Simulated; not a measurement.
# SiGeH2 (chair-type functionalised monolayer): band edges against the vacuum level, part 2 of 2

Wanted: ionisation potential and electron affinity of SiGeH2 (chair-type functionalised monolayer) from density functionals and G0W0.

Density functionals and G0W0, plane waves, PAW, Coulomb interaction cut off across the vacuum. Known limits of the many-body steps: not at the basis limit; coarse mesh for a sheet; no spin-orbit coupling.

So far. Step 4 (PBE0, 3×3×1 mesh): The gap stands +1.61 eV against PBE. Step 5 (G0W0@PBE, 143 bands, 6×6×1 mesh): The gap on the mesh goes from 1.79 eV to 2.94 eV, a correction of +1.15 eV. Between the two edge states, bare exchange in place of the xc potential would open the gap by 5.40 eV, and correlation takes back 4.25 eV.

## (6) G0W0@PBE, 388 bands, 6×6×1 mesh

Level of this step: G0W0 on PBE, plane waves, PAW; PAW set soft_1.

Bands and screening cutoff are moved together, since each hides the error of the other.

File input.yaml:

```yaml
crystal:
  lattice:
    - [3.9728191049, 0.0, 0.0]
    - [-1.9864095525, 3.4405622695, 0.0]
    - [0.0, 0.0, 30.7]
  atoms:
    - { symbol: Si, position: [0.3333333333, 0.6666666667, 0.5125844937] }
    - { symbol: Ge, position: [0.6666666667, 0.3333333333, 0.4890252892] }
    - { symbol: H, position: [0.3333333333, 0.6666666667, 0.5614593608] }
    - { symbol: H, position: [0.6666666667, 0.3333333333, 0.4385406392] }
  periodic: [true, true, false]
kpoints:
  mp_grid: { grid: [6, 6, 1] }
hamiltonian:
  xc: pbe
  pseudopotentials: { kind: paw, paw: { folder: soft_1 } }
scf:
  occupations: { method: fixed }
gw:
  n_empty_bands: 378
  ecut_chi: 54.0
  qp_bands: [v2, c2]
  qp_kpoints: band_edges
  screening: { model: contour_deformation }
```

Launch:

```console
dft run input.yaml --threads 4 --pin off --max-ram 17510MiB --backend cpu --events-out ev --progress --plain --runs-dir out
```

Numbers of over 12 decimals in the logs are rounded to 6 here.

The log of the run:

```text
[...]
Crystal: 4 atoms, lattice volume = 419.630 Å³
Basis set: ecut = 420 eV, 8251 PW (Γ)
Bands: 14, of which v1, the nominal top of the filled ones, is band 10 counted from 1 (9 counted from 0)
Symmetry: 6 space group operations
[...]
k-points: 7 of 36 (time reversal used)
[...]
1    12     -0.9057    -4.4556    -2.9341    -8.0540  0.7659    -0.2215    -0.2413  root
[...]
4     9     -7.6372   -16.0452     2.6563   -12.4143  0.7110    -8.6638    -8.6118  root
     4    10     -6.6039   -14.4900     1.5165   -12.3281  0.7186    -7.2683    -7.2492  root
     4    11     -1.1860    -6.0697    -3.4437   -10.1957  0.7427    -0.4814    -0.5037  root
     4    12     -1.0832    -6.5735    -3.5538   -10.8160  0.7315    -0.3714    -0.3945  root
[key lines of the parts left out:]
SCF converged after 8 iterations
Free energy (F): -4962.242318 eV
Fermi energy:    -5.052354 eV
```

The job ended after 47 s (4 threads of AMD EPYC 9R45, shared host; peak memory 3.8 GiB; 3 min of CPU time).

This step gave:

- bands summed: 388
- plane waves in the screening matrix: 403
- G0W0 gap on the mesh: 3.095 eV
- k of the valence top: 0, 0, 0
- k of the conduction bottom: 0, 0, 0
- starting gap on the mesh: 1.795 eV
- least direct G0W0 gap on the computed points: 3.095 eV

Against the run with 6×6×1 mesh, 133 empty bands, screening to 27 eV, PAW set soft_1 files, the gap moves by +0.15 eV.

## (7) G0W0@PBE, 823 bands, 6×6×1 mesh

input.yaml: that of step 6 with these lines changed.

```diff
@@ -18,5 +18,6 @@
   occupations: { method: fixed }
+  convergence: { dr2_threshold: 1.0e-10 }
 gw:
-  n_empty_bands: 378
-  ecut_chi: 54.0
+  n_empty_bands: 813
+  ecut_chi: 90.0
   qp_bands: [v2, c2]
```

The log of the run:

```text
[...]
Crystal: 4 atoms, lattice volume = 419.630 Å³
Basis set: ecut = 420 eV, 8251 PW (Γ)
Bands: 14, of which v1, the nominal top of the filled ones, is band 10 counted from 1 (9 counted from 0)
Symmetry: 6 space group operations
[...]
k-points: 7 of 36 (time reversal used)
[...]
1    12     -0.9057    -4.4556    -3.0338    -8.0541  0.7650    -0.3275    -0.3411  root
[...]
4     9     -7.6373   -16.0452     2.4736   -12.4143  0.7080    -8.8765    -8.7946  root
     4    10     -6.6040   -14.4900     1.3290   -12.3281  0.7170    -7.4716    -7.4369  root
     4    11     -1.1861    -6.0695    -3.5698   -10.1954  0.7418    -0.6160    -0.6299  root
     4    12     -1.0833    -6.5737    -3.6981   -10.8162  0.7303    -0.5254    -0.5388  root
[key lines of the parts left out:]
SCF converged after 11 iterations
Free energy (F): -4962.242318 eV
Fermi energy:    -5.052455 eV
```

Run time: 3.6 min. Hardware: 4 threads; peak memory 11 GiB; 14 min of CPU time.

This step gave:

```yaml
bands_summed: 823
plane_waves_in_the_screening_matrix: 785
g0w0_gap_on_the_mesh: 3.147 eV
k_of_the_valence_top: 0, 0, 0
k_of_the_conduction_bottom: 0, 0, 0
starting_gap_on_the_mesh: 1.795 eV
least_direct_g0w0_gap_on_the_computed_points: 3.147 eV
```

Against the run with 6×6×1 mesh, 378 empty bands, screening to 54 eV, PAW set soft_1 files, the gap moves by +0.05 eV.

## (8) G0W0@PBE, 1504 bands, 6×6×1 mesh

input.yaml: that of step 7 with these lines changed.

```diff
@@ -18,6 +18,5 @@
   occupations: { method: fixed }
-  convergence: { dr2_threshold: 1.0e-10 }
 gw:
-  n_empty_bands: 813
-  ecut_chi: 90.0
+  n_empty_bands: 1494
+  ecut_chi: 135.0
   qp_bands: [v2, c2]
```

The log of the run:

```text
[...]
Crystal: 4 atoms, lattice volume = 419.630 Å³
Basis set: ecut = 420 eV, 8251 PW (Γ)
Bands: 14, of which v1, the nominal top of the filled ones, is band 10 counted from 1 (9 counted from 0)
Symmetry: 6 space group operations
[...]
k-points: 7 of 36 (time reversal used)
[...]
3    12     -1.2536    -4.3288    -3.3978    -8.1933  0.7579    -0.7774    -0.7870  root
     4     9     -7.6372   -16.0452     2.3706   -12.4143  0.7068    -9.0015    -8.8975  root ?
     4    10     -6.6039   -14.4900     1.2382   -12.3281  0.7167    -7.5724    -7.5276  root
     4    11     -1.1860    -6.0697    -3.6434   -10.1957  0.7420    -0.6928    -0.7035  root
     4    12     -1.0832    -6.5735    -3.7791   -10.8160  0.7299    -0.6105    -0.6199  root
[key lines of the parts left out:]
SCF converged after 8 iterations
Free energy (F): -4962.242318 eV
Fermi energy:    -5.052354 eV
```

Run time: 16 min. Hardware: 4 threads; peak memory 7.7 GiB.

This step gave:

```yaml
bands_summed: 1504
plane_waves_in_the_screening_matrix: 1487
g0w0_gap_on_the_mesh: 3.147 eV
k_of_the_valence_top: 0, 0, 0
k_of_the_conduction_bottom: 0, 0, 0
starting_gap_on_the_mesh: 1.795 eV
least_direct_g0w0_gap_on_the_computed_points: 3.147 eV
```

Against the run with 6×6×1 mesh, 813 empty bands, screening to 90 eV, PAW set soft_1 files, the gap moves by +0.001 eV.

## (9) Edges on one scale

Energies in eV below the vacuum level of the top face. Times are wall times on 4 threads of AMD EPYC 9R45, shared host, good to a factor of about two.

```
               level   mesh  ionisation potential  electron affinity  difference     time
                 PBE  6×6×1                  5.03               3.24        1.79    1.5 s
               HSE06  3×3×1                  5.45               2.77        2.68    7.1 s
                PBE0  3×3×1                  5.82               2.42        3.40      7 s
 G0W0@PBE, 143 bands  6×6×1                  5.17               2.23        2.94     10 s
 G0W0@PBE, 388 bands  6×6×1                  5.56               2.47        3.10     47 s
 G0W0@PBE, 823 bands  6×6×1                  5.80               2.65        3.15  3.6 min
G0W0@PBE, 1504 bands  6×6×1                  5.91               2.76        3.15   16 min
```

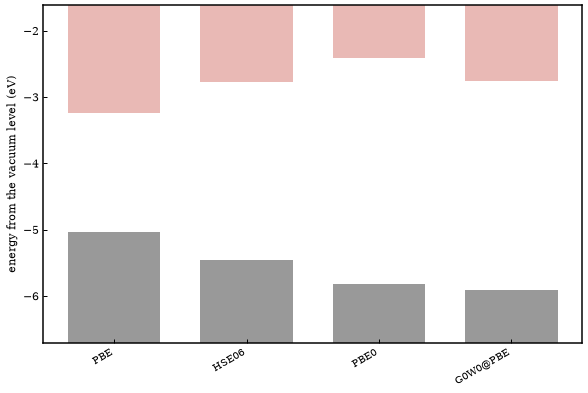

Valence (lower) and conduction (upper) bands against the vacuum level.

## (10) Summary of results

| Property | Result |
| --- | --- |
| PBE | IP 5.03 eV, EA 3.24 eV |
| HSE06 | IP 5.45 eV, EA 2.77 eV |
| PBE0 | IP 5.82 eV, EA 2.42 eV |
| G0W0@PBE, 1504 bands (short of the band limit) | IP 5.91 eV, EA 2.76 eV |
| estimated G0W0 limit | IP 6.05 eV, EA 2.90 eV |
| known limits | not at the basis limit; coarse mesh for a sheet; no spin-orbit coupling |

From 143 to 1504 bands the ionisation potential grows by +0.74 eV while the gap changes by +0.21 eV. A line in one over the bands estimates limits of 6.05 eV and 2.90 eV; the pair below gives 6.01 eV for the first. Against PBE, G0W0 at that limit moves the valence edge by −1.01 eV and the conduction edge by +0.34 eV. Absolute G0W0 levels, the valence edge above all, usually converge more slowly with bands than the gap, and all values hold for this one mesh. The mesh in the plane is coarse for a sheet; gap and any exciton binding can still move on denser ones. The many-body steps are scalar-relativistic: spin-orbit coupling is not in them.

[Paths, hosts, dates, memory and timing lines, banners, echoed tables and standing remarks are left out of the program output.]

[Logs are printed without paths, hosts, clocks, repeated set-up lines and the standing remarks that a program may print on its own settings, such as how far it seeks lower states.]

[Runs of the session that timed out or met a known fault of the program may be left out.]

[Cells called generated may have been cut or substituted from an entry of the Crystallography Open Database or the Materials Project.]

[Hosts, paths, dates, database ids (printed as entryN), source tags and the programs' standing remarks are cut or masked in the printed files.]
